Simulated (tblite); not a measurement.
C12H6ClF3S2Si: geometry relaxation

C12H6ClF3S2Si, computed with GFN2-xTB geometry optimisation, gas phase (tblite 0.8.0).

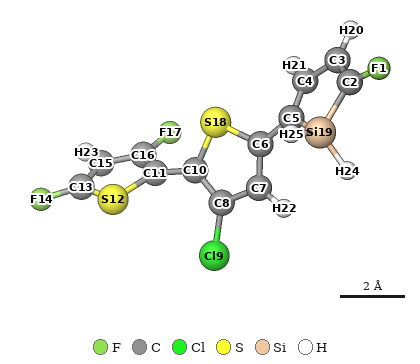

Fig. 1: The input geometry (ball-and-stick view, seen at a tilt; atoms are numbered from 1 in the order of the input). Bond lengths as drawn: C–C 1.34 to 1.45 Å, C–Cl 1.71 Å, C–F 1.33 to 1.35 Å, C–H 1.08 to 1.09 Å, C–S 1.69 to 1.73 Å, C–Si 1.86 to 1.91 Å and H–Si 1.49 Å.

The input
```
{"job": {"xc": "GFN2-xTB", "basis": "xTB", "kind": "relax"}, "charge": 0, "multiplicity": 1}
F     -6.190300    -0.406800     0.407800
C     -4.864600    -0.485100     0.332200
C     -4.154100    -1.558600     0.774000
C     -2.719900    -1.440200     0.597400
C     -2.288400    -0.297900     0.054200
C     -0.943100     0.049200    -0.224100
C     -0.397800     0.717600    -1.315000
C      1.019900     0.898100    -1.221500
Cl     1.890400     1.661000    -2.484100
C      1.534500     0.368000    -0.059000
C      2.900900     0.361300     0.385200
S      3.767500     1.819300     0.665200
C      5.149700     0.971200     1.155200
F      6.302000     1.563600     1.520800
C      4.996000    -0.382000     1.117400
C      3.693400    -0.724300     0.691900
F      3.286300    -1.993300     0.561100
S      0.313800    -0.353200     0.896300
Si    -3.757600     0.848300    -0.344100
H     -4.615600    -2.432300     1.211600
H     -2.081100    -2.258200     0.920600
H     -0.990100     1.052900    -2.154400
H      5.776700    -1.088800     1.401500
H     -3.909500     1.043000    -1.817000
H     -3.730200     2.091300     0.470800
```

The first line tells a small driver script what to run in tblite; the rest is the geometry in Å.

Run on 1 CPU thread, shared host.

Command:
```bash
OMP_NUM_THREADS=1 python <driver script> task.json out
```

Log
```
step      E/eV     max force
  0   -1514.28214    1.399
  1   -1514.39849    0.853
  2   -1514.42566    0.273
  3   -1514.43709    0.282
  4   -1514.45268    0.244
  5   -1514.45867    0.197
  6   -1514.46503    0.162
  7   -1514.46946    0.188
  8   -1514.47450    0.185
  9   -1514.47888    0.149
 10   -1514.48209    0.107
 11   -1514.48409    0.096
 12   -1514.48603    0.097
 13   -1514.48871    0.119
 14   -1514.49217    0.147
 15   -1514.49555    0.145
 16   -1514.49860    0.153
 17   -1514.50205    0.147
 18   -1514.50687    0.149
 19   -1514.51276    0.186
 20   -1514.51847    0.182
 21   -1514.52404    0.192
 22   -1514.53048    0.170
 23   -1514.53812    0.194
 24   -1514.54568    0.160
 25   -1514.55142    0.148
 26   -1514.55582    0.170
 27   -1514.56048    0.212
 28   -1514.56582    0.169
 29   -1514.57088    0.146
 30   -1514.57459    0.163
 31   -1514.57867    0.180
 32   -1514.58315    0.159
 33   -1514.58873    0.165
 34   -1514.59210    0.173
 35   -1514.59581    0.157
 36   -1514.59989    0.166
 37   -1514.60589    0.170
 38   -1514.61367    0.221
 39   -1514.62201    0.215
 40   -1514.62799    0.137
 41   -1514.63238    0.160
 42   -1514.63676    0.158
 43   -1514.64164    0.240
 44   -1514.64582    0.252
 45   -1514.64739    0.306
 46   -1514.65509    0.116
 47   -1514.65870    0.118
 48   -1514.66347    0.119
 49   -1514.66567    0.121
 50   -1514.66888    0.120
 51   -1514.67270    0.119
 52   -1514.67643    0.115
 53   -1514.67913    0.098
 54   -1514.68122    0.075
 55   -1514.68283    0.066
 56   -1514.68394    0.071
 57   -1514.68496    0.077
 58   -1514.68630    0.096
 59   -1514.68800    0.102
 60   -1514.68972    0.098
 61   -1514.69126    0.080
 62   -1514.69275    0.078
 63   -1514.69442    0.083
 64   -1514.69611    0.080
 65   -1514.69774    0.108
 66   -1514.69957    0.112
 67   -1514.70188    0.098
 68   -1514.70437    0.079
 69   -1514.70685    0.128
 70   -1514.70870    0.083
 71   -1514.71049    0.083
 72   -1514.71203    0.081
 73   -1514.71393    0.079
 74   -1514.71587    0.132
 75   -1514.71772    0.107
 76   -1514.71935    0.096
 77   -1514.72074    0.082
 78   -1514.72204    0.086
 79   -1514.72324    0.071
 80   -1514.72440    0.070
 81   -1514.72549    0.079
 82   -1514.72660    0.071
 83   -1514.72761    0.054
 84   -1514.72831    0.055
 85   -1514.72891    0.053
 86   -1514.72948    0.050
 87   -1514.73015    0.049
 88   -1514.73088    0.060
 89   -1514.73156    0.058
 90   -1514.73210    0.044
 91   -1514.73257    0.043
 92   -1514.73310    0.050
 93   -1514.73368    0.057
 94   -1514.73430    0.059
 95   -1514.73489    0.060
 96   -1514.73540    0.060
 97   -1514.73581    0.047
 98   -1514.73614    0.044
 99   -1514.73646    0.040
100   -1514.73685    0.043
101   -1514.73739    0.060
102   -1514.73796    0.065
103   -1514.73858    0.066
104   -1514.73913    0.048
105   -1514.73965    0.046
106   -1514.74020    0.050
107   -1514.74081    0.076
108   -1514.74138    0.086
109   -1514.74183    0.050
110   -1514.74217    0.038
111   -1514.74217    0.038
112   -1514.74232    0.030
113   -1514.74253    0.030
114   -1514.74263    0.033
115   -1514.74279    0.023
116   -1514.74289    0.021
117   -1514.74299    0.024
118   -1514.74309    0.026
119   -1514.74318    0.020
120   -1514.74327    0.017
121   -1514.74336    0.020
122   -1514.74344    0.024
123   -1514.74353    0.024
124   -1514.74362    0.023
125   -1514.74369    0.020
126   -1514.74376    0.021
127   -1514.74383    0.017
128   -1514.74390    0.017
129   -1514.74397    0.017
130   -1514.74404    0.017
131   -1514.74411    0.018
132   -1514.74419    0.015
133   -1514.74425    0.016
134   -1514.74429    0.012
135   -1514.74431    0.012
136   -1514.74434    0.012
137   -1514.74438    0.013
138   -1514.74442    0.013
139   -1514.74446    0.011
140   -1514.74450    0.012
141   -1514.74454    0.013
142   -1514.74459    0.016
143   -1514.74463    0.017
144   -1514.74468    0.016
145   -1514.74473    0.015
146   -1514.74477    0.013
147   -1514.74481    0.013
148   -1514.74484    0.011
149   -1514.74486    0.011
150   -1514.74488    0.009
151   -1514.74489    0.009
152   -1514.74491    0.007
153   -1514.74492    0.009
154   -1514.74494    0.010
155   -1514.74495    0.012
156   -1514.74496    0.011
157   -1514.74497    0.007
158   -1514.74498    0.006
159   -1514.74499    0.006
160   -1514.74499    0.005
161   -1514.74500    0.004
162   -1514.74500    0.005
163   -1514.74501    0.004
164   -1514.74501    0.005
165   -1514.74501    0.005
166   -1514.74502    0.005
167   -1514.74502    0.005
168   -1514.74503    0.004
```

Trajectory as extended XYZ (Å, eV, eV/Å), 9 of the 12 frames kept, from step=0 to step=168
```
25
Properties=species:S:1:pos:R:3:forces:R:3 step=0 energy=-1514.28214
F    -6.1903   -0.4068    0.4078   -0.5620  -0.1230   0.0980
C    -4.8646   -0.4851    0.3322    0.6160  -1.0840   0.5110
C    -4.1541   -1.5586    0.7740   -0.5760   0.6500  -0.2780
C    -2.7199   -1.4402    0.5974   -0.4440  -0.6760   0.5850
C    -2.2884   -0.2979    0.0542   -0.0960   0.7010  -0.6070
C    -0.9431    0.0492   -0.2241    0.9920   0.4500  -0.8170
C    -0.3978    0.7176   -1.3150    0.1580  -0.1420   0.6080
C     1.0199    0.8981   -1.2215   -1.3660  -0.2670   0.1370
Cl    1.8904    1.6610   -2.4841    0.1700  -0.0150   0.1700
C     1.5345    0.3680   -0.0590    0.3200   0.3060  -0.6890
C     2.9009    0.3613    0.3852    0.2840  -0.7260   0.0860
S     3.7675    1.8193    0.6652   -0.2280   1.1340  -0.1780
C     5.1497    0.9712    1.1552    1.0030  -0.7240   0.2780
F     6.3020    1.5636    1.5208   -0.6020   0.0420  -0.1840
C     4.9960   -0.3820    1.1174    0.2870  -0.4070   0.2150
C     3.6934   -0.7243    0.6919    0.0600   0.3350  -0.0090
F     3.2863   -1.9933    0.5611    0.0030   0.1230   0.0210
S     0.3138   -0.3532    0.8963   -0.2410  -0.4450   0.5520
Si   -3.7576    0.8483   -0.3441    0.4590   0.7870  -0.6080
H    -4.6156   -2.4323    1.2116    0.1140   0.0360  -0.0460
H    -2.0811   -2.2582    0.9206   -0.0450   0.2010  -0.1210
H    -0.9901    1.0529   -2.1544    0.1710  -0.0610   0.1920
H     5.7767   -1.0888    1.4015   -0.4530   0.3020  -0.1860
H    -3.9095    1.0430   -1.8170    0.0100  -0.0100   0.5600
H    -3.7302    2.0913    0.4708   -0.0340  -0.3890  -0.2920
25
Properties=species:S:1:pos:R:3:forces:R:3 step=15 energy=-1514.49555
F    -6.2250   -0.4580    0.4316    0.0050   0.0180  -0.0480
C    -4.8830   -0.4999    0.3352   -0.0370   0.0120   0.0010
C    -4.1723   -1.5482    0.7756    0.0180   0.0050   0.0930
C    -2.7438   -1.4077    0.6164   -0.0310  -0.0620  -0.0450
C    -2.2980   -0.2886   -0.0005    0.0540  -0.0770   0.0200
C    -0.9217    0.0149   -0.2308    0.0330  -0.0130  -0.0510
C    -0.3964    0.7280   -1.2765   -0.0080   0.0830  -0.0390
C     0.9957    0.8967   -1.1926   -0.0070   0.0450   0.0300
Cl    1.9378    1.7035   -2.3839   -0.0690   0.0290   0.0520
C     1.5549    0.3283   -0.0750   -0.0110  -0.0070   0.0030
C     2.9256    0.3612    0.3618    0.0440  -0.0950  -0.1000
S     3.8209    1.8462    0.5765   -0.1100  -0.0450   0.0000
C     5.1914    0.9536    1.1335    0.0030  -0.0230  -0.0250
F     6.2854    1.6059    1.5129    0.0190  -0.0180  -0.0460
C     5.0143   -0.3907    1.1299    0.0170  -0.0270   0.0560
C     3.7119   -0.7086    0.6892    0.0390  -0.0110   0.0770
F     3.2893   -1.9758    0.5865    0.0010   0.0440   0.0280
S     0.3363   -0.4813    0.8664    0.0210   0.0050   0.0390
Si   -3.7647    0.8487   -0.4038   -0.0330  -0.0260  -0.0180
H    -4.6029   -2.4301    1.2286    0.0410   0.0690  -0.0340
H    -2.0878   -2.2001    0.9479    0.0170   0.0350   0.0250
H    -0.9948    1.0919   -2.0888   -0.0050   0.0760  -0.0380
H     5.7434   -1.1206    1.4250    0.0230   0.0260   0.0090
H    -3.9871    1.0907   -1.8262   -0.0140  -0.0380   0.0130
H    -3.7405    2.0642    0.4052   -0.0110  -0.0030  -0.0030
25
Properties=species:S:1:pos:R:3:forces:R:3 step=45 energy=-1514.64739
F    -6.1907   -0.5364    0.3649   -0.1240   0.0240   0.0070
C    -4.8509   -0.5661    0.2838   -0.0390  -0.0300   0.0100
C    -4.1219   -1.5185    0.8870    0.0280  -0.0170  -0.0810
C    -2.7045   -1.3982    0.6802    0.1420   0.0720   0.0280
C    -2.2725   -0.3521   -0.0685    0.0460   0.0760  -0.1590
C    -0.9145   -0.0370   -0.3330    0.1160   0.0510   0.0390
C    -0.4338    1.0376   -1.0525   -0.2030  -0.0170   0.1500
C     0.9560    1.1740   -0.9808   -0.0070  -0.1060   0.0220
Cl    1.8002    2.4533   -1.7637   -0.0920  -0.0660   0.0550
C     1.5826    0.2017   -0.2173   -0.0950   0.0950  -0.1210
C     2.9512    0.1741    0.1783   -0.0710   0.0250   0.0520
S     3.9425    1.6066   -0.0153    0.0270  -0.2850   0.1080
C     5.2207    0.8294    0.8431    0.0740  -0.0790   0.0880
F     6.3409    1.5054    1.0738    0.1320  -0.0380  -0.0300
C     4.9595   -0.4477    1.2307    0.0370   0.1500   0.0030
C     3.6470   -0.8002    0.8618   -0.0430  -0.0120  -0.1650
F     3.1324   -2.0125    1.1302    0.0280   0.1940  -0.0220
S     0.4080   -0.9417    0.3753    0.0710   0.1910  -0.0270
Si   -3.7606    0.6858   -0.6276    0.0630   0.0630  -0.0450
H    -4.5318   -2.3248    1.4713   -0.0440  -0.0290   0.0270
H    -2.0215   -2.1044    1.1243    0.0110  -0.1100   0.0400
H    -1.0780    1.7377   -1.5601    0.1040  -0.1220   0.0200
H     5.6502   -1.0868    1.7503   -0.0870   0.0250  -0.0080
H    -3.9258    0.7339   -2.0752   -0.0600  -0.0630  -0.0340
H    -3.7958    2.0111   -0.0169   -0.0150   0.0110   0.0430
25
Properties=species:S:1:pos:R:3:forces:R:3 step=61 energy=-1514.69126
F    -6.1897   -0.5326    0.3604    0.0040  -0.0490   0.0050
C    -4.8482   -0.5828    0.2748    0.0120   0.0220  -0.0390
C    -4.1198   -1.5454    0.8624   -0.0070   0.0600   0.0100
C    -2.6958   -1.4125    0.6764    0.0080  -0.0470  -0.0150
C    -2.2572   -0.3596   -0.0602   -0.0310  -0.0090  -0.0140
C    -0.8980   -0.0157   -0.2865   -0.0420   0.0400  -0.0090
C    -0.4566    1.0773   -0.9970   -0.0090   0.0320   0.0300
C     0.9303    1.2502   -0.9483    0.0230  -0.0430   0.0130
Cl    1.7409    2.5568   -1.7140    0.0000  -0.0250   0.0240
C     1.5894    0.2868   -0.2089    0.0200  -0.0310   0.0010
C     2.9657    0.2313    0.1574    0.0080   0.0110   0.0790
S     4.0494    1.5789   -0.0917    0.0330  -0.0210   0.0100
C     5.2930    0.7649    0.7959    0.0010   0.0310  -0.0150
F     6.4700    1.3552    0.9810   -0.0150   0.0080  -0.0390
C     4.9389   -0.4649    1.2451    0.0130  -0.0140  -0.0420
C     3.6145   -0.7552    0.8655    0.0000  -0.0140   0.0340
F     3.0334   -1.9207    1.1830   -0.0350   0.0180   0.0260
S     0.4510   -0.8761    0.4124   -0.0380   0.0470  -0.0120
Si   -3.7517    0.6509   -0.6583    0.0100   0.0220  -0.0100
H    -4.5440   -2.3439    1.4511    0.0560  -0.0270  -0.0180
H    -2.0239   -2.1332    1.1175    0.0210  -0.0230   0.0450
H    -1.1219    1.7478   -1.5076    0.0120   0.0090  -0.0260
H     5.5699   -1.1198    1.8164   -0.0330  -0.0080  -0.0410
H    -3.9394    0.5969   -2.1068   -0.0080   0.0150   0.0350
H    -3.8110    1.9895   -0.0757   -0.0050  -0.0070  -0.0310
25
Properties=species:S:1:pos:R:3:forces:R:3 step=91 energy=-1514.73257
F    -6.1894   -0.7439    0.2648    0.0020  -0.0060  -0.0420
C    -4.8464   -0.6938    0.2019   -0.0030  -0.0130   0.0200
C    -4.0689   -1.6044    0.8095    0.0050  -0.0080   0.0050
C    -2.6554   -1.3765    0.6623   -0.0080  -0.0080  -0.0100
C    -2.2715   -0.2979   -0.0689   -0.0030   0.0170   0.0220
C    -0.9220    0.1110   -0.2308   -0.0050   0.0080   0.0310
C    -0.4567    1.2041   -0.9230    0.0010   0.0130   0.0050
C     0.9272    1.3810   -0.8092    0.0060  -0.0090  -0.0300
Cl    1.7672    2.6711   -1.5690    0.0190   0.0020   0.0130
C     1.5574    0.4272   -0.0339    0.0140  -0.0200  -0.0150
C     2.9376    0.3092    0.2961    0.0230  -0.0060  -0.0160
S     4.1268    1.4858   -0.2080   -0.0350  -0.0180   0.0080
C     5.3730    0.5945    0.5929   -0.0010  -0.0280  -0.0130
F     6.6263    1.0359    0.5568    0.0020   0.0090   0.0010
C     4.9394   -0.5367    1.2042    0.0110   0.0080   0.0030
C     3.5504   -0.6834    1.0279    0.0390   0.0160   0.0080
F     2.8852   -1.7270    1.5435   -0.0210   0.0290  -0.0170
S     0.3944   -0.7212    0.5578    0.0030  -0.0030   0.0130
Si   -3.8116    0.5997   -0.7278   -0.0100  -0.0210   0.0240
H    -4.4385   -2.4390    1.3847   -0.0210   0.0160  -0.0070
H    -1.9485   -2.0430    1.1370   -0.0100   0.0210  -0.0040
H    -1.0919    1.8604   -1.4876   -0.0140   0.0060   0.0030
H     5.5581   -1.2264    1.7461   -0.0090   0.0060   0.0010
H    -3.9715    0.4834   -2.1746    0.0090   0.0110  -0.0050
H    -3.9816    1.9542   -0.2088    0.0070  -0.0210   0.0020
25
Properties=species:S:1:pos:R:3:forces:R:3 step=106 energy=-1514.74020
F    -6.1904   -0.8515    0.1213   -0.0160  -0.0120  -0.0130
C    -4.8494   -0.7514    0.1285   -0.0160   0.0230   0.0160
C    -4.0693   -1.6171    0.7939   -0.0120  -0.0270  -0.0110
C    -2.6592   -1.3448    0.6986   -0.0180   0.0020   0.0060
C    -2.2802   -0.2544   -0.0184    0.0050  -0.0280  -0.0140
C    -0.9310    0.1626   -0.1693    0.0160   0.0070   0.0050
C    -0.4602    1.2520   -0.8649    0.0250   0.0070   0.0140
C     0.9297    1.4027   -0.7774    0.0200   0.0130   0.0180
Cl    1.7865    2.6920   -1.5216   -0.0300  -0.0120  -0.0270
C     1.5604    0.4350   -0.0186   -0.0060   0.0050   0.0040
C     2.9459    0.2988    0.2859   -0.0060   0.0120  -0.0020
S     4.1493    1.4174   -0.3060   -0.0140   0.0170  -0.0020
C     5.3936    0.5402    0.5114    0.0100  -0.0490  -0.0020
F     6.6564    0.9447    0.4234    0.0120   0.0290  -0.0070
C     4.9497   -0.5442    1.1960   -0.0190   0.0100  -0.0010
C     3.5543   -0.6653    1.0588   -0.0340   0.0010  -0.0160
F     2.8696   -1.6583    1.6443    0.0100   0.0060  -0.0010
S     0.3870   -0.6895    0.5973    0.0040  -0.0290   0.0090
Si   -3.8238    0.5860   -0.7417    0.0040   0.0200  -0.0320
H    -4.4411   -2.4535    1.3640    0.0090  -0.0180   0.0010
H    -1.9519   -1.9962    1.1919    0.0100   0.0250   0.0150
H    -1.0958    1.9228   -1.4126    0.0030  -0.0060   0.0040
H     5.5658   -1.2150    1.7631   -0.0070  -0.0070   0.0060
H    -3.9216    0.4921   -2.1972    0.0290   0.0070   0.0300
H    -4.0851    1.9190   -0.2068    0.0200   0.0050   0.0010
25
Properties=species:S:1:pos:R:3:forces:R:3 step=122 energy=-1514.74344
F    -6.1905   -0.8759    0.0750    0.0070   0.0000  -0.0100
C    -4.8506   -0.7604    0.1109    0.0040   0.0170  -0.0120
C    -4.0744   -1.6243    0.7843   -0.0030   0.0030   0.0050
C    -2.6651   -1.3385    0.7168   -0.0010   0.0010   0.0030
C    -2.2807   -0.2519   -0.0023   -0.0040  -0.0060  -0.0010
C    -0.9322    0.1693   -0.1470    0.0030  -0.0080   0.0070
C    -0.4639    1.2596   -0.8428   -0.0060  -0.0070   0.0030
C     0.9265    1.4060   -0.7681   -0.0060   0.0060   0.0020
Cl    1.7746    2.6854   -1.5377    0.0000  -0.0060  -0.0010
C     1.5591    0.4363   -0.0142   -0.0040   0.0100  -0.0100
C     2.9458    0.2995    0.2808   -0.0060  -0.0010  -0.0060
S     4.1511    1.4067   -0.3271   -0.0130   0.0060  -0.0020
C     5.3964    0.5293    0.4913   -0.0060   0.0030   0.0000
F     6.6583    0.9370    0.3977   -0.0040  -0.0070  -0.0010
C     4.9487   -0.5442    1.1900   -0.0010  -0.0040   0.0030
C     3.5526   -0.6612    1.0580   -0.0080   0.0030   0.0010
F     2.8663   -1.6449    1.6568    0.0070   0.0000   0.0000
S     0.3883   -0.6896    0.6066    0.0190   0.0080   0.0120
Si   -3.8173    0.5861   -0.7409    0.0000   0.0100  -0.0160
H    -4.4469   -2.4679    1.3438    0.0010  -0.0030  -0.0050
H    -1.9601   -1.9758    1.2310    0.0030  -0.0060   0.0050
H    -1.1020    1.9325   -1.3848   -0.0020  -0.0050   0.0010
H     5.5587   -1.2126    1.7661    0.0160  -0.0070  -0.0010
H    -3.8794    0.5053   -2.1986    0.0010   0.0000   0.0210
H    -4.0742    1.9186   -0.2016    0.0020  -0.0080  -0.0010
25
Properties=species:S:1:pos:R:3:forces:R:3 step=152 energy=-1514.74491
F    -6.1906   -0.8727    0.0226   -0.0030   0.0050  -0.0030
C    -4.8520   -0.7564    0.0882    0.0000  -0.0060   0.0000
C    -4.0907   -1.6234    0.7747    0.0040   0.0000   0.0000
C    -2.6789   -1.3424    0.7330    0.0020   0.0030   0.0010
C    -2.2809   -0.2566    0.0204    0.0020  -0.0010   0.0000
C    -0.9321    0.1650   -0.1163    0.0000  -0.0010   0.0000
C    -0.4690    1.2447   -0.8322    0.0010   0.0000   0.0050
C     0.9204    1.3994   -0.7610   -0.0010   0.0020   0.0030
Cl    1.7637    2.6663   -1.5560   -0.0020  -0.0040   0.0000
C     1.5574    0.4450    0.0086   -0.0010  -0.0010  -0.0020
C     2.9463    0.3098    0.2935   -0.0040  -0.0060   0.0010
S     4.1452    1.4209   -0.3200   -0.0050  -0.0040   0.0030
C     5.3985    0.5363    0.4785    0.0000   0.0000  -0.0030
F     6.6603    0.9409    0.3720    0.0000   0.0020  -0.0030
C     4.9588   -0.5428    1.1736   -0.0010   0.0040   0.0000
C     3.5609   -0.6566    1.0576    0.0000  -0.0010   0.0020
F     2.8813   -1.6454    1.6557    0.0010   0.0010   0.0010
S     0.3917   -0.6716    0.6558   -0.0030   0.0020  -0.0040
Si   -3.8023    0.5914   -0.7387    0.0020  -0.0040   0.0000
H    -4.4757   -2.4688    1.3230    0.0020   0.0020  -0.0040
H    -1.9850   -1.9851    1.2560    0.0020   0.0060   0.0000
H    -1.1114    1.9016   -1.3887    0.0060  -0.0020   0.0040
H     5.5778   -1.2168    1.7341   -0.0020   0.0010  -0.0020
H    -3.8430    0.5206   -2.1964    0.0000  -0.0010  -0.0020
H    -4.0617    1.9209   -0.1941    0.0000   0.0010   0.0020
25
Properties=species:S:1:pos:R:3:forces:R:3 step=168 energy=-1514.74503
F    -6.1908   -0.8739    0.0127    0.0020   0.0010  -0.0010
C    -4.8525   -0.7571    0.0830    0.0000  -0.0010  -0.0030
C    -4.0924   -1.6229    0.7724   -0.0030  -0.0010   0.0000
C    -2.6809   -1.3403    0.7357   -0.0030   0.0000   0.0010
C    -2.2819   -0.2554    0.0226    0.0000   0.0000   0.0020
C    -0.9329    0.1654   -0.1115   -0.0010   0.0030  -0.0010
C    -0.4690    1.2448   -0.8270    0.0030   0.0010   0.0000
C     0.9204    1.3972   -0.7570    0.0020   0.0020   0.0020
Cl    1.7645    2.6610   -1.5558   -0.0020   0.0000   0.0010
C     1.5564    0.4420    0.0124    0.0010   0.0000   0.0000
C     2.9454    0.3066    0.2957    0.0010   0.0010  -0.0030
S     4.1408    1.4190   -0.3217    0.0000   0.0020  -0.0030
C     5.3979    0.5376    0.4736   -0.0020  -0.0010  -0.0010
F     6.6583    0.9451    0.3621    0.0000  -0.0040   0.0010
C     4.9616   -0.5413    1.1712    0.0000  -0.0010   0.0000
C     3.5635   -0.6578    1.0594    0.0000   0.0020   0.0000
F     2.8872   -1.6465    1.6610    0.0000   0.0000   0.0010
S     0.3898   -0.6730    0.6605   -0.0010   0.0020  -0.0030
Si   -3.8015    0.5918   -0.7408    0.0000  -0.0020   0.0030
H    -4.4780   -2.4690    1.3189   -0.0020  -0.0010   0.0010
H    -1.9877   -1.9807    1.2623    0.0000   0.0020  -0.0010
H    -1.1101    1.9032   -1.3829    0.0000  -0.0020   0.0020
H     5.5826   -1.2148    1.7300    0.0030   0.0000   0.0020
H    -3.8385    0.5227   -2.1987    0.0000  -0.0010   0.0010
H    -4.0630    1.9204   -0.1942    0.0010  -0.0020  -0.0020
```

Results in brief

```json
{"quantity": "outcome", "value": "converged"}
{"quantity": "total energy", "value": "−1514.7450 eV"}
{"quantity": "wall time", "value": "4.2 s"}
{"quantity": "peak memory", "value": "0.19 GiB"}
```

Hardware used: one thread of Arm Neoverse V1. The machine was shared with other jobs.
